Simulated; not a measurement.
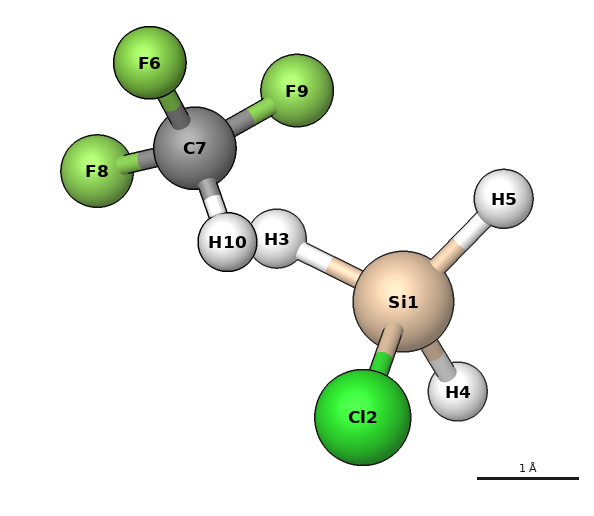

The picture comes from a calculation with the program.

The atoms are numbered. Geometry: a pair of rigid molecules at a changed separation.

Give these bond angles: Cl2–Si1–H3, Cl2–Si1–H4, Cl2–Si1–H5, F6–C7–F8, F6–C7–F9, F6–C7–H10, F8–C7–F9, F8–C7–H10, F9–C7–H10.

```csv
angle,degrees
Cl2–Si1–H3,108.3
Cl2–Si1–H4,107.6
Cl2–Si1–H5,108.3
F6–C7–F8,108.5
F6–C7–F9,108.3
F6–C7–H10,110.9
F8–C7–F9,108.2
F8–C7–H10,110.5
F9–C7–H10,110.3
```

Run time: the PBE-D4/def2-TZVPPD run behind this (10 atoms in its input) needed 9 s on one NVIDIA H100 GPU, with 2 threads (processor not recorded). The GPU was shared, and the program was a development build.
